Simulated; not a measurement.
# NH3 on Nb(110), longbridge start, 2x2 cell: photoemission fingerprints

Aim: how the adsorbate changes the work function, the valence spectrum and the core levels in NH3 on Nb(110), longbridge start, 2x2 cell.

Program: an electronic-structure code. Level of theory: DFT, PBE, plane-wave PAW, default files, scalar-relativistic. Results are calculated unless marked as measured.

### 1. Set-up

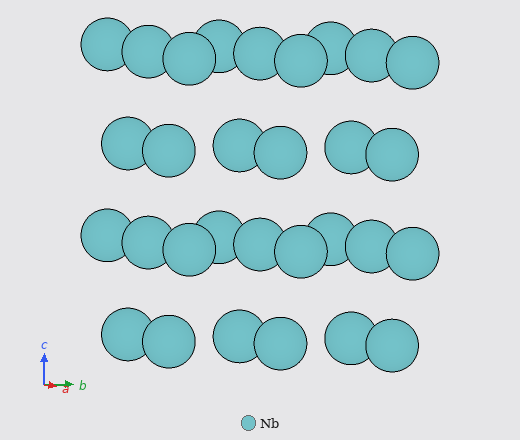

The cell as given, from the side, with the c axis up (niobium teal). 2×2×1 cells are drawn. Some periodic images of atoms are drawn too.

The cell holds 4 atoms: 4 Nb. Cell: a = 3.310 Å, b = 2.867 Å, c = 22.022 Å, α = 90.0°, β = 90.0°, γ = 54.7°. It derives from Nb. Vacuum lies along c.

As a file:

```cif
data_structure
_symmetry_space_group_name_H-M 'P 1'
_symmetry_Int_Tables_number 1
_cell_length_a 3.3100
_cell_length_b 2.8665
_cell_length_c 22.0216
_cell_angle_alpha 90.000
_cell_angle_beta 90.000
_cell_angle_gamma 54.736
_cell_volume 170.60
loop_
_atom_site_label
_atom_site_type_symbol
_atom_site_fract_x
_atom_site_fract_y
_atom_site_fract_z
_atom_site_occupancy
Nb1 Nb 0.00000 0.00000 0.65942 1
Nb2 Nb 0.50000 0.00000 0.55314 1
Nb3 Nb 0.00000 0.00000 0.44686 1
Nb4 Nb 0.50000 0.00000 0.34058 1
```

### 2. The clean face

The clean face is the reference for what the added atoms change.

File input.yaml:

```yaml
crystal:
  lattice:
    - [3.31, 0.0, 0.0]
    - [1.655, 2.3405234457, 0.0]
    - [0.0, 0.0, 22.0215703372]
  atoms:
    - { symbol: Nb, position: [0.0, 0.0, 0.659424833] }
    - { symbol: Nb, position: [0.5, 0.0, 0.553141611] }
    - { symbol: Nb, position: [0.0, 0.0, 0.446858389] }
    - { symbol: Nb, position: [0.5, 0.0, 0.340575167] }
kpoints:
  mp_grid: { grid: [16, 16, 1] }
scf:
  occupations: { method: fermi_dirac, width: 0.05 }
  n_extra_bands: 12
hamiltonian:
  xc: pbe
  pseudopotentials: { kind: paw }
output:
  forces: true
  write_potential: true
  volumetric_format: []
  dos:
    projected: true
    de: 0.05
    e_range: [-30, 12]
    method: { smearing: { sigma: 0.1, scheme: gaussian } }
efield:
  axis: 3
  dipole_correction: true
relax:
  f_tol: 0.03
  max_steps: 50
  constraints: [{ sites: [2, 3] }]
```

On the command line:

```console
dft run input.yaml --threads 4 --pin off --max-ram 20480MiB --backend cpu --events-out ev --progress --plain --runs-dir out
```

Numbers of over 12 decimals in the logs are rounded to 6 here.

Output:

```text
scf.n_extra_bands = 12 over 26 filled bands (N_el = 52.0): the run solves 38 bands
Engine: dft, aarch64-unknown-linux-gnu
Pseudopotentials: kind: paw
Pseudopotential: Nb, paw, valence charge 13, recommended cutoff 420 eV (normal), Nb.paw
Functional definition: PBE
  parameter kappa = 0.804
  parameter beta = 0.066725
  exchange = pbe_x(kappa = kappa, mu = beta*pi^2/3)
  correlation = pbe_c(beta = beta)
Crystal: 4 atoms, lattice volume = 170.604 Å³
Basis set: ecut = 420 eV, 3347 PW (Γ), exchange–correlation on 48×40×300 points (8 copies of the dense FFT grid, shifted against one another)
Bands: 38, of which v1, the nominal top of the filled ones, is band 26 counted from 1 (25 counted from 0)
Symmetry: 4 space group operations
k-points: 73 of 256
Non-local potential: Nb, projectors of the file, l = 0: 3, l = 1: 2, l = 2: 2, l = 3: 1
PAW form: soft (Blöchl's): semilocal exchange-correlation on the pseudo side does not see the compensation charge
PAW one-centre angular grid: Nb, 590 points (default); XC on 64 Gauss nodes
Initial density: superposition of atomic densities (neutral atoms: chi_scale 0, normalization atom), corrected by the library's trained network
Initial wavefunctions: pseudopotential atomic-orbital guess
Functional: x = pbe(κ = 0.804, μ = 0.219515), c = pbe(β = 0.066725)
SCF iter   1: F=—  HF=-18207.215434 eV  |F-HF|=—  |Δ(HF+E_count)|=         —  Δρ=1.05e-2  dr2=3.48e0  ethr=1.77e-3  p=0.000 e·Å  D=1.42e-13 V/Å  ΔV_dip=-0.00 eV  dr2_dipole=2.90e-6  V_vac-E_F(+/−)=4.88/4.88 eV  ⟨swp⟩=7.4  Hψ=11995  notcnv=0  defer=36
efield: sawtooth ramp at fractional position 0.9500 (placed from the atoms, in the widest stretch of the axis that holds none; the zero of the levels goes with the place), width 0.1000; the density the first Hamiltonian is built on has a dipole p = 0.000 e·Å; the dipole correction subtracts the counter field D = 1.42e-13 V/Å, which shifts the + side's vacuum level by -0.00 eV against the − side's; the planar-averaged density in the ramp window peaks in size at 2.9e-5 e/Å³
preconditioner: auto → LDOS  [metal: Δε(μ)=0.003 eV  Ē_g=4.469 eV  σ=0.050 eV  W_gap=0.01  n_scr=14 (ndim 8)  ℏωp=12.7 eV  f_vac=0.492  D(μ)=4.91/eV (n_scr^D=16)  β→1.0]
SCF iter   2: F=—  HF=-18207.107963 eV  |F-HF|=—  |Δ(HF+E_count)|=   1.07e-1  Δρ=3.13e-3  dr2=1.68e-1  ethr=1.77e-3  p=-0.000 e·Å  D=-4.62e-7 V/Å  ΔV_dip=0.00 eV  dr2_dipole=1.10e-6  V_vac-E_F(+/−)=4.48/4.48 eV  ⟨swp⟩=1.9  Hψ=3644  notcnv=0  defer=169
SCF iter   3: F=—  HF=-18207.104219 eV  |F-HF|=—  |Δ(HF+E_count)|=   3.74e-3  Δρ=7.89e-4  dr2=1.03e-2  ethr=3.22e-4  p=-0.000 e·Å  D=-2.34e-6 V/Å  ΔV_dip=0.00 eV  dr2_dipole=1.99e-7  V_vac-E_F(+/−)=4.55/4.55 eV  ⟨swp⟩=2.0  Hψ=3087  notcnv=0  defer=239
SCF iter   4: F=—  HF=-18207.103559 eV  |F-HF|=—  |Δ(HF+E_count)|=   6.60e-4  Δρ=1.85e-4  dr2=1.20e-4  ethr=1.97e-5  p=0.000 e·Å  D=6.90e-7 V/Å  ΔV_dip=-0.00 eV  dr2_dipole=2.99e-9  V_vac-E_F(+/−)=4.53/4.53 eV  ⟨swp⟩=2.0  Hψ=3257  notcnv=0  defer=240
iter 5 did not close the SCF: its close was put off for the readings that it lacked (scf_convergence_deferred on its scf_iter line)
SCF iter   5: F=-18207.103558 eV  HF=-18207.103557 eV  |F-HF|=1.06e-6  |Δ(HF+E_count)|=   2.18e-6  Δρ=3.83e-5  dr2=4.32e-6  ethr=2.30e-7  p=0.000 e·Å  D=3.85e-7 V/Å  ΔV_dip=-0.00 eV  dr2_dipole=1.69e-10  V_vac-E_F(+/−)=4.53/4.53 eV  ⟨swp⟩=2.0  Hψ=3462  notcnv=0  defer=238
SCF iter   6: F=-18207.103560 eV  HF=-18207.103561 eV  |F-HF|=5.83e-7  |Δ(HF+E_count)|=   3.66e-6  Δρ=1.23e-5  dr2=1.02e-6  ethr=8.30e-9  p=0.000 e·Å  D=2.53e-7 V/Å  ΔV_dip=-0.00 eV  dr2_dipole=6.67e-13  V_vac-E_F(+/−)=4.53/4.53 eV  ⟨swp⟩=13.8  Hψ=23610  notcnv=0
SCF 1 converged in 6 iterations: F = -18207.103560 eV  dr2 = 1.02e-6
  greatest PAW one-centre occupation: 0.998 electrons in one spin orbital (limit 2), on the Nb atom at site 1 (counted from 0), in its partial waves of l = 0
relax step   1: F+E_penalty+E_count = -18207.10356019 eV  Δ(F+E_penalty+E_count) = +0.000e0 eV  max|allowed force component| = 4.081e-1 eV/Å  Δτ_max = 0.0000 Å  (6 SCF iters, dr2 threshold 2.25e-5 eV, accepted)
Initial density: handed on by an earlier stage of this run
Initial wavefunctions: those handed on with the density
iter 1 solved again at ethr=1.91e-3 eV; its pass at ethr=3.10e-3 eV (dr2=9.96e-1 eV) is discarded
SCF iter   1: F=—  HF=-18207.172201 eV  |F-HF|=—  |Δ(HF+E_count)|=         —  Δρ=1.13e-2  dr2=9.46e-1  ethr=1.91e-3  p=0.000 e·Å  D=2.22e-7 V/Å  ΔV_dip=-0.00 eV  dr2_dipole=9.20e-3  V_vac-E_F(+/−)=4.57/4.57 eV  ⟨swp⟩=1.0  Hψ=10262  notcnv=0  defer=191
efield: sawtooth ramp at fractional position 0.9500 (handed on by an earlier solve), width 0.1000; the density the first Hamiltonian is built on has a dipole p = 0.000 e·Å; the dipole correction subtracts the counter field D = 2.22e-7 V/Å, which shifts the + side's vacuum level by -0.00 eV against the − side's; the planar-averaged density in the ramp window peaks in size at 8.9e-6 e/Å³
preconditioner: auto → LDOS  [metal: Δε(μ)=0.016 eV  Ē_g=4.562 eV  σ=0.050 eV  W_gap=0.08  n_scr=14 (ndim 8)  ℏωp=12.7 eV  f_vac=0.498  D(μ)=4.79/eV (n_scr^D=14)  β→1.0]
SCF iter   2: F=—  HF=-18207.121774 eV  |F-HF|=—  |Δ(HF+E_count)|=   5.04e-2  Δρ=5.05e-3  dr2=1.87e-1  ethr=1.82e-3  p=0.012 e·Å  D=1.24e-2 V/Å  ΔV_dip=-0.27 eV  dr2_dipole=1.62e-3  V_vac-E_F(+/−)=4.26/4.53 eV  ⟨swp⟩=2.2  Hψ=3834  notcnv=0  defer=194
SCF iter   3: F=—  HF=-18207.107790 eV  |F-HF|=—  |Δ(HF+E_count)|=   1.40e-2  Δρ=1.83e-3  dr2=2.53e-2  ethr=3.59e-4  p=0.005 e·Å  D=4.81e-3 V/Å  ΔV_dip=-0.11 eV  dr2_dipole=1.66e-3  V_vac-E_F(+/−)=4.44/4.55 eV  ⟨swp⟩=2.8  Hψ=4238  notcnv=0  defer=235
SCF iter   4: F=—  HF=-18207.104442 eV  |F-HF|=—  |Δ(HF+E_count)|=   3.35e-3  Δρ=3.85e-4  dr2=5.27e-4  ethr=4.86e-5  p=0.005 e·Å  D=5.75e-3 V/Å  ΔV_dip=-0.13 eV  dr2_dipole=1.27e-5  V_vac-E_F(+/−)=4.42/4.54 eV  ⟨swp⟩=2.4  Hψ=4315  notcnv=0  defer=248
SCF iter   5: F=—  HF=-18207.104356 eV  |F-HF|=—  |Δ(HF+E_count)|=   8.54e-5  Δρ=1.10e-4  dr2=3.97e-5  ethr=1.01e-6  p=0.005 e·Å  D=5.71e-3 V/Å  ΔV_dip=-0.13 eV  dr2_dipole=2.86e-6  V_vac-E_F(+/−)=4.42/4.54 eV  ⟨swp⟩=2.5  Hψ=3863  notcnv=0  defer=249
SCF iter   6: F=-18207.104366 eV  HF=-18207.104372 eV  |F-HF|=5.31e-6  |Δ(HF+E_count)|=   1.54e-5  Δρ=3.19e-5  dr2=6.20e-6  ethr=2.00e-8  p=0.005 e·Å  D=5.53e-3 V/Å  ΔV_dip=-0.12 eV  dr2_dipole=2.10e-6  V_vac-E_F(+/−)=4.42/4.54 eV  ⟨swp⟩=17.6  Hψ=24591  notcnv=0
SCF 2 converged in 6 iterations: F = -18207.104366 eV  dr2 = 6.20e-6
  Residual-converged pass: ⟨swp⟩=1.0  Hψ=3066  notcnv=0  max |occ|·‖R‖ = 7.0e-9 eV (tolerance 1.0e-8 eV)  dr2=6.20e-6  dr2_onsite=3.36e-8  max |Δocc| = 4.5e-10
relax step   2: F+E_penalty+E_count = -18207.10436624 eV  Δ(F+E_penalty+E_count) = -8.061e-4 eV  max|allowed force component| = 5.159e-1 eV/Å  Δτ_max = 0.1926 Å  (6 SCF iters, dr2 threshold 1.04e-5 eV, accepted)
iter 1 solved again at ethr=4.84e-4 eV; its pass at ethr=3.10e-3 eV (dr2=2.52e-1 eV) is discarded
SCF iter   1: F=—  HF=-18207.143816 eV  |F-HF|=—  |Δ(HF+E_count)|=         —  Δρ=5.45e-3  dr2=2.55e-1  ethr=4.84e-4  p=0.005 e·Å  D=5.53e-3 V/Å  ΔV_dip=-0.12 eV  dr2_dipole=3.56e-3  V_vac-E_F(+/−)=4.40/4.52 eV  ⟨swp⟩=1.5  Hψ=9172  notcnv=0  defer=232
efield: sawtooth ramp at fractional position 0.9500 (handed on by an earlier solve), width 0.1000; the density the first Hamiltonian is built on has a dipole p = 0.005 e·Å; the dipole correction subtracts the counter field D = 5.53e-3 V/Å, which shifts the + side's vacuum level by -0.12 eV against the − side's; the planar-averaged density in the ramp window peaks in size at 6.3e-6 e/Å³
preconditioner: auto → LDOS  [metal: Δε(μ)=0.012 eV  Ē_g=4.486 eV  σ=0.050 eV  W_gap=0.06  n_scr=14 (ndim 8)  ℏωp=12.7 eV  f_vac=0.494  D(μ)=5.45/eV (n_scr^D=36)  β→1.0]
SCF iter   2: F=—  HF=-18207.130362 eV  |F-HF|=—  |Δ(HF+E_count)|=   1.35e-2  Δρ=1.94e-3  dr2=1.78e-2  ethr=4.84e-4  p=-0.000 e·Å  D=-1.48e-4 V/Å  ΔV_dip=0.00 eV  dr2_dipole=6.94e-6  V_vac-E_F(+/−)=4.55/4.55 eV  ⟨swp⟩=2.2  Hψ=3440  notcnv=0  defer=232
SCF iter   3: F=—  HF=-18207.129131 eV  |F-HF|=—  |Δ(HF+E_count)|=   1.23e-3  Δρ=9.44e-4  dr2=7.11e-3  ethr=3.42e-5  p=0.003 e·Å  D=3.26e-3 V/Å  ΔV_dip=-0.07 eV  dr2_dipole=8.46e-4  V_vac-E_F(+/−)=4.46/4.54 eV  ⟨swp⟩=3.3  Hψ=5442  notcnv=0  defer=234
SCF iter   4: F=—  HF=-18207.128123 eV  |F-HF|=—  |Δ(HF+E_count)|=   1.01e-3  Δρ=2.94e-4  dr2=6.74e-4  ethr=1.37e-5  p=0.003 e·Å  D=2.72e-3 V/Å  ΔV_dip=-0.06 eV  dr2_dipole=9.12e-5  V_vac-E_F(+/−)=4.48/4.54 eV  ⟨swp⟩=1.9  Hψ=3340  notcnv=0  defer=235
SCF iter   5: F=—  HF=-18207.128085 eV  |F-HF|=—  |Δ(HF+E_count)|=   3.77e-5  Δρ=5.31e-5  dr2=2.83e-5  ethr=1.30e-6  p=0.002 e·Å  D=2.55e-3 V/Å  ΔV_dip=-0.06 eV  dr2_dipole=5.80e-6  V_vac-E_F(+/−)=4.48/4.54 eV  ⟨swp⟩=2.1  Hψ=3300  notcnv=0  defer=235
SCF iter   6: F=-18207.128085 eV  HF=-18207.128086 eV  |F-HF|=8.02e-7  |Δ(HF+E_count)|=   5.49e-7  Δρ=1.38e-5  dr2=1.02e-6  ethr=3.20e-8  p=0.002 e·Å  D=2.60e-3 V/Å  ΔV_dip=-0.06 eV  dr2_dipole=3.11e-7  V_vac-E_F(+/−)=4.48/4.54 eV  ⟨swp⟩=16.8  Hψ=23315  notcnv=0
SCF 3 converged in 6 iterations: F = -18207.128085 eV  dr2 = 1.02e-6
relax step   3: F+E_penalty+E_count = -18207.12808502 eV  Δ(F+E_penalty+E_count) = -2.372e-2 eV  max|allowed force component| = 1.889e-2 eV/Å  Δτ_max = 0.0912 Å  (6 SCF iters, dr2 threshold 1.66e-5 eV, accepted)
iter 1 solved again at ethr=1.95e-9 eV; its pass at ethr=3.10e-3 eV (dr2=1.02e-6 eV) is discarded
SCF iter   1: F=—  HF=-18207.128060 eV  |F-HF|=—  |Δ(HF+E_count)|=         —  Δρ=1.38e-5  dr2=1.01e-6  ethr=1.95e-9  p=0.002 e·Å  D=2.60e-3 V/Å  ΔV_dip=-0.06 eV  dr2_dipole=3.09e-7  V_vac-E_F(+/−)=4.48/4.54 eV  ⟨swp⟩=1.0  Hψ=7300  notcnv=0
efield: sawtooth ramp at fractional position 0.9500 (handed on by an earlier solve), width 0.1000; the density the first Hamiltonian is built on has a dipole p = 0.002 e·Å; the dipole correction subtracts the counter field D = 2.60e-3 V/Å, which shifts the + side's vacuum level by -0.06 eV against the − side's; the planar-averaged density in the ramp window peaks in size at 6.4e-6 e/Å³
preconditioner: auto → LDOS  [metal: Δε(μ)=0.029 eV  Ē_g=4.486 eV  σ=0.050 eV  W_gap=0.14  n_scr=14 (ndim 8)  ℏωp=12.7 eV  f_vac=0.494  D(μ)=5.21/eV (n_scr^D=28)  β→1.0]
SCF iter   2: F=—  HF=-18207.128086 eV  |F-HF|=—  |Δ(HF+E_count)|=   2.62e-5  Δρ=9.91e-6  dr2=6.48e-7  ethr=1.95e-9  p=0.002 e·Å  D=2.60e-3 V/Å  ΔV_dip=-0.06 eV  dr2_dipole=8.66e-8  V_vac-E_F(+/−)=4.48/4.54 eV  ⟨swp⟩=2.3  Hψ=4092  notcnv=0
SCF iter   3: F=-18207.128086 eV  HF=-18207.128086 eV  |F-HF|=5.05e-8  |Δ(HF+E_count)|=   3.89e-8  Δρ=2.74e-6  dr2=5.69e-8  ethr=1.92e-10  p=0.002 e·Å  D=2.62e-3 V/Å  ΔV_dip=-0.06 eV  dr2_dipole=2.22e-8  V_vac-E_F(+/−)=4.48/4.54 eV  ⟨swp⟩=9.7  Hψ=19771  notcnv=0
SCF 4 converged in 3 iterations: F = -18207.128086 eV  dr2 = 5.69e-8
relax step   4: F+E_penalty+E_count = -18207.12808600 eV  Δ(F+E_penalty+E_count) = -9.780e-7 eV  max|allowed force component| = 1.875e-2 eV/Å  Δτ_max = 0.0000 Å  (3 SCF iters, accepted)
NSCF: frozen V_eff on 73 k-points
the band table was solved once a step of the walk had ended and its energy, with any forces and stress, was formed, with the checks that follow a solve (14237 applications of the Hamiltonian). They found nothing against the state; the energy, forces and stress were not computed again (output.eigenvalues in the input reference)
WARN: The output density's exchange-correlation potential varies sharply where the density is thin. Do not read a vacuum level from v_tot or v_xc, or from such a field of the output density. On a cell that repeats whose density bears no net charge and no dipole along the vacuum's axis use v_es (v_loc + v_h of the components); under efield.dipole_correction with no amplitude use v_es + v_field, which holds any externa [...]
SCF converged after 3 iterations
Free energy (F): -18207.128086 eV
Harris-Foulkes:  -18207.128086 eV  (|F-HF|=5.05e-8)
Internal energy: -18207.084410 eV  (E = F + TS)
E sigma→0 (E₀):  -18207.106248 eV
Entropy (-TS):   -0.043676 eV (-10.919 meV/atom)
Fermi energy:    5.103069 eV
Dipole field:    D = 0.002408 V/Å  (p = 0.002270 e·Å, saw-weighted, corrected)
Work function:   Φ+ = 4.4815 eV   Φ− = 4.5345 eV
Levels:          The Fermi level and band energies are counted from a zero that moves with the ramp; work functions are not
--- Per-component energies (eV) ---
  E_band       = -934.143979
  E_kinetic    = 1574.491830
  E_local      = -42885.475660  (includes V_loc(G=0)·N_el)
  E_nonlocal   = 481.648018
  E_hartree    = 20586.978789
  E_xc         = -699.150897
  E_vxc        = -847.723706  (∫ρ·V_xc dr)
  E_paw        = -12293.976255  (= ΣΔE_a)
  E_vpaw       = -431.038016  (= ΣTr[D̂ρ^β])
  E_aug_tail   = 0.000026  (compensation charges beyond the density's cutoff)
  E_efield     = 0.000003  (sawtooth field / dipole correction)
  E_vefield    = 0.002798  (∫n·V_field dr)
  E_ewald      = 15028.399735
  E_smearing   = -0.043676  (= −TS)
  E_closure    = 0.000000  (closes the sum)
  Σ components = -18207.128086   (vs F -18207.128086, Δ=0.00e0)
--- Forces (eV/Å), atoms counted from 1 ---
  atom   1  Nb     0.00000000     0.00000000     0.01341346
  atom   2  Nb     0.00000000    -0.00000000    -0.01874595
  atom   3  Nb     0.00000000    -0.00000000    -0.44294197
  atom   4  Nb     0.00000000     0.00000000     0.44835747
  max |Σ_I F_I| component: 8.30e-5 eV/Å
--- Band table (eV; the first three rows and the last of 73) ---
  k-point 0: bands = [... 22 lower, 4.5642, 4.6255, 4.7963, 5.1996, 5.3026, 5.6885, 5.7676, 6.8096, ... 8 higher]
  k-point 1: bands = [... 22 lower, 4.6241, 4.7066, 4.8528, 5.2880, 5.3458, 5.5984, 5.6077, 6.3471, ... 8 higher]
  k-point 2: bands = [... 22 lower, 4.5666, 4.9256, 5.0520, 5.1626, 5.2192, 5.4645, 5.5752, 5.7569, ... 8 higher]
  k-point 72: bands = [... 22 lower, 3.9948, 4.4507, 4.5160, 4.5972, 5.1601, 5.1754, 5.3398, 6.8803, ... 8 higher]
--- Relaxed structure (4 steps of the walk, 4 accepted, 0 SCFs on fresh bases) ---
  F+E_penalty+E_count = -18207.12808600 eV   max|allowed force component| = 1.875e-2 eV/Å
  atoms:
    - { symbol: Nb, position: [1.2027487053697175e-18, -2.405497410739435e-18, 0.654819] }
    - { symbol: Nb, position: [0.5, 2.8929762492137095e-19, 0.553696] }
    - { symbol: Nb, position: [0.0, 0.0, 0.446858389] }
    - { symbol: Nb, position: [0.5, 0.0, 0.340575167] }
```

Wall time 26 s (4 threads of Arm Neoverse V2, shared host); peak memory 0.74 GiB.

Relaxation path:

| step | energy less that of the first step (eV) | largest force component (eV/Å) |
| --- | --- | --- |
| 1 | 0.0000 | 0.4081 |
| 2 | -0.0008 | 0.5159 |
| 3 | -0.0245 | 0.0189 |
| 4 | -0.0245 | 0.0187 |

The run keeps the 4 symmetry operations that it works with, so distortions that break them were not tested.

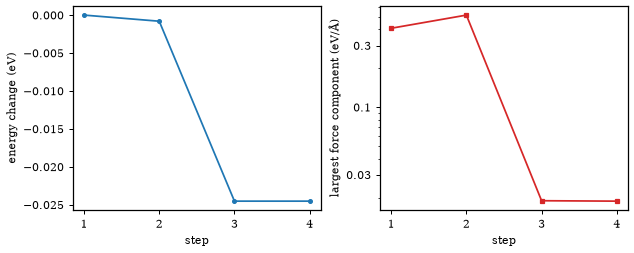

Energy and largest force along the relaxation.

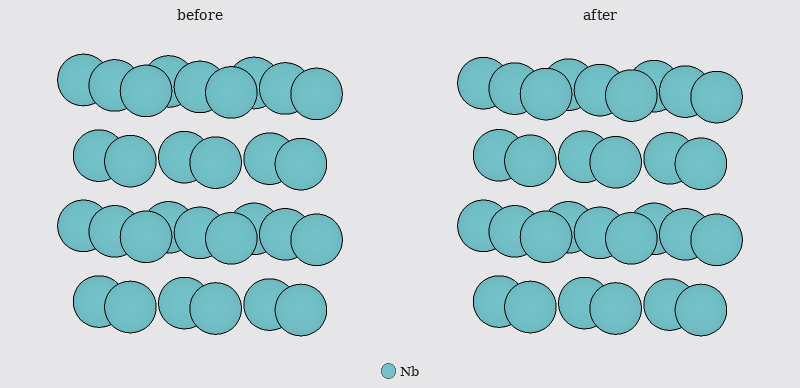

The structure before and after the relaxation, drawn at the same scale.

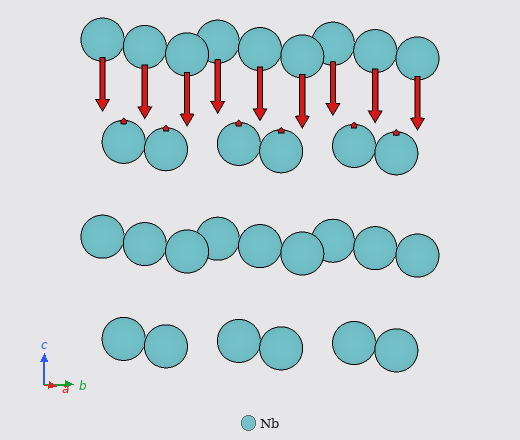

Displacements in the relaxation, exaggerated; the longest in the cell stands for 0.10 Å. 2×2×1 cells are drawn. Some periodic images of atoms are drawn too.

The atoms that moved most (Å):

```
atom     dx     dy      dz  length
 Nb1  0.000  0.000  -0.101   0.101
 Nb2  0.000  0.000   0.012   0.012
```

The relaxed structure:

```cif
data_structure
_symmetry_space_group_name_H-M 'P 1'
_symmetry_Int_Tables_number 1
_cell_length_a 3.3100
_cell_length_b 2.8665
_cell_length_c 22.0216
_cell_angle_alpha 90.000
_cell_angle_beta 90.000
_cell_angle_gamma 54.736
_cell_volume 170.60
loop_
_atom_site_label
_atom_site_type_symbol
_atom_site_fract_x
_atom_site_fract_y
_atom_site_fract_z
_atom_site_occupancy
Nb1 Nb 0.00000 0.00000 0.65482 1
Nb2 Nb 0.50000 0.00000 0.55370 1
Nb3 Nb 0.00000 0.00000 0.44686 1
Nb4 Nb 0.50000 0.00000 0.34058 1
```

Numbers from this step:

```
free energy                                    : -18207.1281 eV
energy at zero smearing                        : -18207.1062 eV
smearing term TS                               : 0.04368 eV
Fermi energy                                   : 5.103 eV
symmetry operations                            : 4
zero of energy                                 : Fermi level
share of occupied states in no projected shell : 0.0074 of the occupied states in the window
DOS at the Fermi level                         : 5.204 states/eV/cell
work function, upper face                      : 4.479 eV
work function, lower face                      : 4.537 eV
```

The DOS has structure finer than the step of the table below, so its rows give means over 2 eV, whole bins alone (the curve runs from -30.0 to 3.02 eV). Peaks (eV: height): total -2.7: 6.11, -1.5: 8.36, -0.5: 7.30, 1.7: 4.70; Nb 4d -2.4: 5.05, -1.5: 8.11, -0.5: 6.23, 1.7: 4.15; Nb 5s -3.4: 1.41, -2.7: 1.05, -0.5: 0.848, 0.1: 0.748; Nb 5p* 0.2: 0.340, 0.8: 0.302, 1.2: 0.310, 1.5: 0.378.

* holds the states left over by the projection beside any projected weight of its own. The DOS by E, zero at the Fermi level; means over each step; values in states/eV/cell:

| E (eV) | total | Nb 4d | Nb 5s | Nb 5p* | Nb 4p |
| --- | --- | --- | --- | --- | --- |
| -8 | 0 | 0 | 0 | 0 | 0 |
| -6 | 0.0640 | 5.4e-4 | 0.0622 | 0.00118 | 0 |
| -4 | 1.47 | 0.806 | 0.631 | 0.0318 | 0 |
| -2 | 5.31 | 4.79 | 0.425 | 0.0987 | 0 |
| 0 | 5.09 | 4.36 | 0.513 | 0.216 | 0 |
| 2 | 4.59 | 4.12 | 0.231 | 0.239 | 0 |

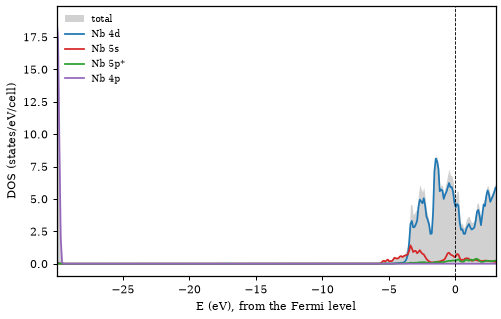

DOS, plotted against E.

(Continued in part 2 of 4.)

[Logs are printed without paths, hosts, clocks, repeated set-up lines and the standing remarks that a program may print on its own settings, such as how far it seeks lower states.]

[Hosts, paths, dates, database ids (printed as entryN), source tags and the programs' standing remarks are cut or masked in the printed files.]

[Maps of the electrostatic potential energy from the program leave out the sawtooth potential of an applied field or a dipole correction, so their vacuum need not be flat; work functions include it.]
